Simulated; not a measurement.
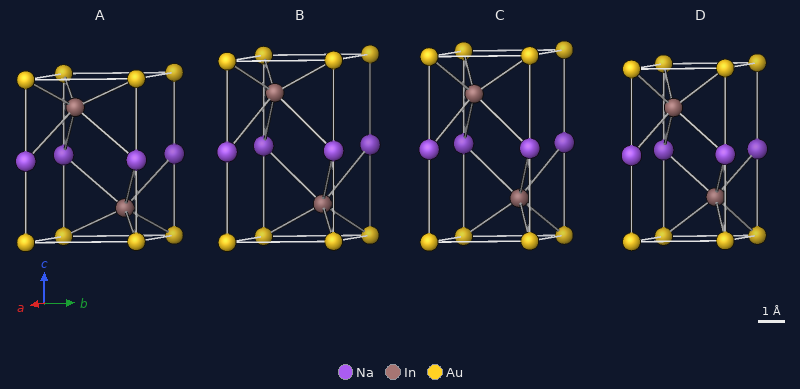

4 geometries from one relaxation of solid NaIn$_{2}$Au (built on the LiVS2 type) (coarse preliminary run), in shuffled order. Style: ball-and-stick. Shown: the cell of the calculation, from a free direction.

Case: LiVS2 type (P-3m1, No. 164).

Level of theory: DFT PBE, scalar-relativistic, plane waves, PAW. (plane-wave cutoff 420 eV; k-point mesh 6 × 6 × 4; occupations gaussian; smearing width 0.1 eV; no spin polarisation; cell and atoms relaxed; force threshold 0.04 eV/Å; at most 70 steps)

### Order the frames from highest to lowest energy.

D, C, B, A. They are steps 0, 2, 6, 11, at +232 meV per atom, +33.3 meV per atom, +7.9 meV per atom relative to the last. The largest moves relative to the cell, 0.34 Å, are those of In atoms. Na and Au stay in place. The volume changes by +31.5 %, with a = b 3.801 → 4.488 Å (+18.1 %), c 6.903 → 6.510 Å (−5.7 %). Among the contacts that change: In–Na 2.857 → 3.311 Å, Au–Na 3.451 → 3.255 Å, Au–In 2.729 → 2.853 Å. Bond angles that change, for instance: Au–In–Au 88.3° → 103.7°, Na–In–Au 76.3° → 63.2°, Na–In–Au 133.6° → 128.0°. The space group stays P-3m1 (No. 164). The energy falls by 232 meV per atom in 8 accepted moves (11 points after the start). The largest force component goes from 0.16 to 0.037 eV/Å. Pressure: 12.53 GPa at the start and 0.08 GPa at the end. The line search rejected the trial step at point 9 of the run. At 2 points the geometry stayed and the basis and grid were re-selected for the new cell (energy shift of 3.5 meV per atom at most each time).

The PBE cell relaxation behind this (4 atoms in its input) took 70 s of wall time on one thread of Arm Neoverse V2, with a peak memory of 0.41 GiB. Command: `dft run input.yaml --threads 1 --pin off --max-ram 2560MiB --backend cpu --events-out ev --progress --plain --runs-dir out`. The host was shared, so the time is rough. The program was a development build.
